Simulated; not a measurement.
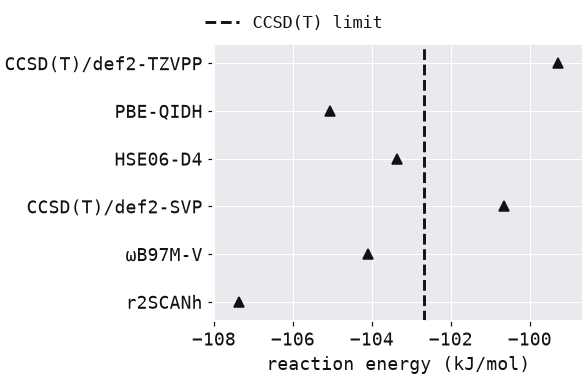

Electronic reaction energy of C₂H₈ClNSi (C[Si](C)(N)Cl) + HCl (Cl) → CH₅Cl₂NSi (C[Si](N)(Cl)Cl) + CH₄ (C) (SMILES in brackets) at several levels (functionals in def2-TZVPP unless a basis is named), isolated molecules at PBE0-D4 triple-zeta geometries, minima by their frequencies, no zero-point or thermal terms. The line is frozen-core CCSD(T) at the basis limit (MP2 extrapolated from triple and quadruple zeta, plus CCSD(T) less MP2 in a smaller set). PBE-QIDH holds a correlation term that converges slowly with the basis, so part of the distance to the limit is basis error. No dispersion term is added to PBE-QIDH and r2SCANh. The distance of CCSD(T)/def2-TZVPP and CCSD(T)/def2-SVP to the limit includes basis error.

Q: What do zero-point energy and temperature add?

A: Zero-point change 7.2 kJ/mol; at 298.15 K and 1 bar the CCSD(T) limit plus thermal terms gives an enthalpy of reaction of −95.8 and a free energy of −94.5 kJ/mol (harmonic PBE0-D4 modes, ideal gas).

Q: What range do the values span, the line included?

A: From −107.4 kJ/mol (r2SCANh) to −99.3 kJ/mol (CCSD(T)/def2-TZVPP).
